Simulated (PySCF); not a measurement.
C7H6O, SMILES `O=Cc1ccccc1`.

Computed with PySCF, CAM-B3LYP/def2-SVP, geometry: GFN2-xTB. No frequency check shows the geometry to be a minimum. Without diffuse functions Rydberg states are missing, so the states' numbers hold for this basis only.

Coordinates in Å:

```
O1      -2.8300   -0.3928    0.0000
C2      -1.9796    0.4604    0.0000
C3      -0.5324    0.2191    0.0000
C4       0.3638    1.2875    0.0000
C5       1.7247    1.0487    0.0000
C6       2.2005   -0.2540    0.0000
C7       1.3156   -1.3220    0.0000
C8      -0.0452   -1.0889    0.0000
H9      -2.2515    1.5357    0.0000
H10     -0.0137    2.3002    0.0000
H11      2.4193    1.8756    0.0000
H12      3.2651   -0.4370    0.0000
H13      1.6921   -2.3341    0.0000
H14     -0.7551   -1.9026    0.0000
```

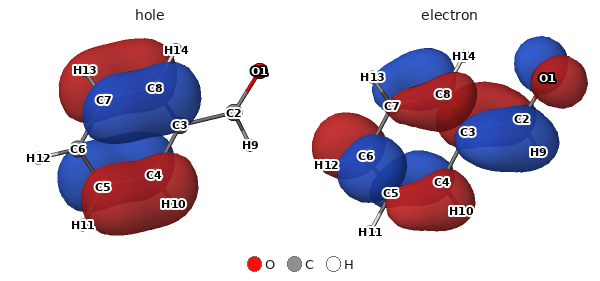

Leading natural transition orbital pair of S₂ (TDA singlet states); the surfaces enclose about 78 % of each orbital's density.

### Characterise the state.

5.24 eV (237 nm), f = 0.019, π → π*; the leading pair carries 72 %; hole on C7 and C8 (18 % each), C4 and C5 (17 % each) and C3 and C6 (10 % each), electron on C6 (14 %), C2, C4 and C8 (12 % each) and C3 (12 %) (shares are of the whole state, not of the leading pair alone); their centroids lie 0.6 Å apart. In canonical orbitals it is mainly HOMO−2 → LUMO (61 %). The HOMO–LUMO gap is 8.25 eV.

The PySCF run took 3.6 min on 1 thread of Intel(R) Xeon(R) Platinum 8375C CPU @ 2.90GHz (Ice Lake) (shared host), peak memory 0.81 GiB.
